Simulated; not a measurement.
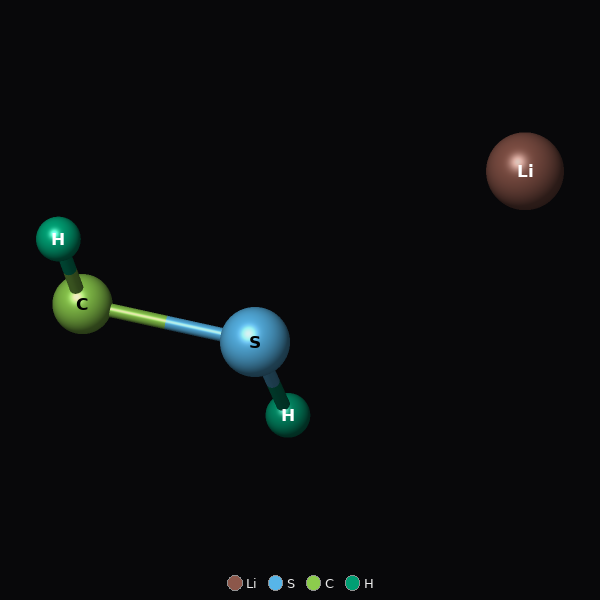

State: charge −1, singlet. The computed structure is the end point of a PBE0-D4/def2-TZVPD optimisation. No frequency run is at hand to confirm it as a minimum. Method: RHF-CCSD(T), frozen core/def2-TZVPPD.

Q: What is the T1 diagnostic?

A: 0.125.

Time and hardware: the CCSD(T)/def2-TZVPPD run behind this (5 atoms in its input) needed 18 s (wall time) on 2 threads of Arm Neoverse V1. The host was shared with other jobs. The program was a development build.
